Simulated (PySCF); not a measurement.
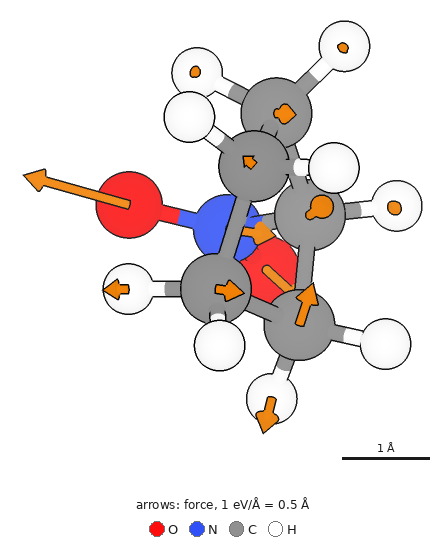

Starting geometry of C₅H₉NO₂ with the computed forces as orange arrows. A ball-and-stick model, seen from a free direction.

The start comes from GFN2-xTB. Its atoms were then displaced at random by about 0.01 Å.

All numbers below come from PBE0-D3(BJ)/def2-SVP geometry optimisation, gas phase (PySCF 2.14.0, density-fitted response routines). 

### Is this structure relaxed? If not, where do the atoms go?

It isn't relaxed: the largest force vector, on an O atom, is 2.69 eV/Å. The final displacements have little in common with the starting forces (cosine between the two patterns 0.15). The atom that moves furthest after the best rigid fit is an O atom (0.21 Å). By element the largest moves are O 0.21 Å, H 0.12 Å, C 0.05 Å, N 0.03 Å. Among the contacts that change: C–N 1.453 → 1.507 Å, C–C 1.566 → 1.537 Å, N–O 1.182 → 1.211 Å, C–H 1.073 → 1.100 Å. Bond angles that change, for instance: N–C–H 108.8° → 103.6°, O–N–C 120.6° → 117.8°, C–C–H 112.7° → 114.8°. Over 6 geometry steps the energy falls by 15.5 kJ/mol. Cost: 70 s on 1 thread of AMD EPYC 7B13, on a shared host.
